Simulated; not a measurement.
# States layer by layer in 2H-MoS₂ under Nb₂CCl₂ MXene

The density of states of 2H-MoS₂ under Nb₂CCl₂ MXene, projected onto the atoms of each layer (PBE-D3(BJ), 30 × 30 k-points in the plane). Symbols along the top name the layers, the dashed line is the Fermi level. The brightest or darkest 1 % of values share one colour.

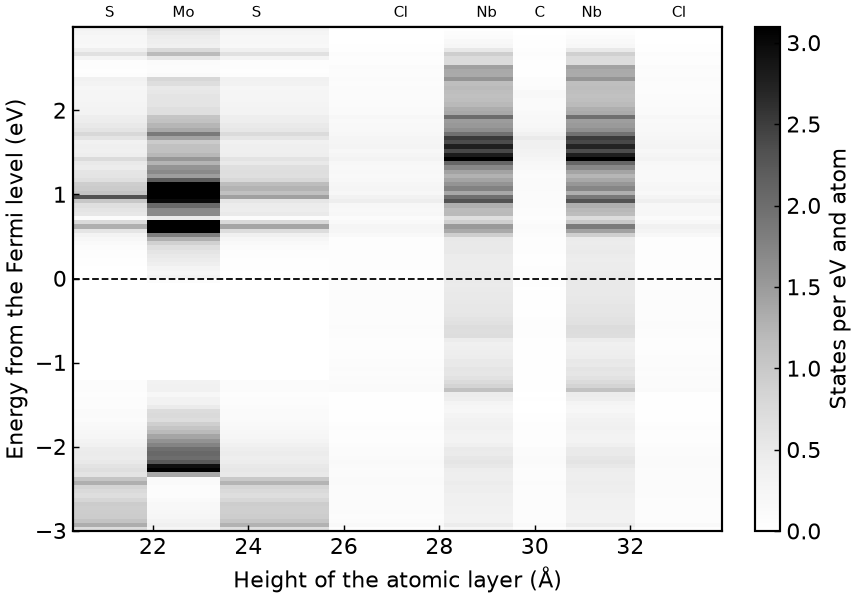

Within 1 eV of the Fermi level the Mo layer at 22.6 Å has the most states, 0.93 per eV and atom, and the C layer at 30.1 Å the fewest, 0.06. Both sheets share one cell in the plane, so at least one of them is strained.

Values given without a source come from calculations.

Measured cost: 2.8 min on 4 threads of Arm Neoverse V1, shared host (SCF, bands and DOS, PBE-D3(BJ), Nb2MoCS2Cl2, 8 atoms, k-mesh 30×30×1, cutoff 420 eV).
